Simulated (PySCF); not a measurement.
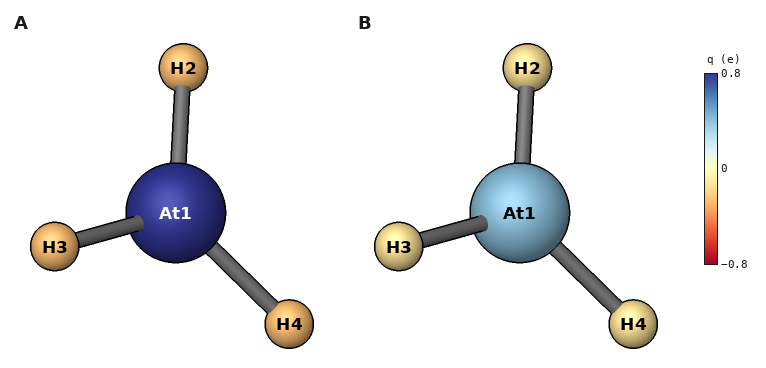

Atomic charges of one calculation by 2 schemes, on one colour scale. The computed geometry is a stationary point of PBE0/def2-TZVP with core potentials, a saddle point of order 2. Level of theory: PBE0/def2-TZVP, core potentials on At (PySCF 2.14.0).

Question: The schemes are Mulliken, atomic polar tensor. Which panel shows which?

Answer: A atomic polar tensor, B Mulliken.

List the charges (e), one line for each set of equivalent atoms.

```csv
atom,atomic polar tensor,Mulliken
At1,0.80,0.41
"H2, H3, H4",−0.27,−0.14
```

This isn't the lowest structure that the search found: a singlet minimum of C2v symmetry lies 84 kJ/mol lower at the level of the geometry.

Run time: one of the runs behind this, made with PySCF (4 atoms in its input), took 6 s of wall time on 4 threads (processor not recorded).
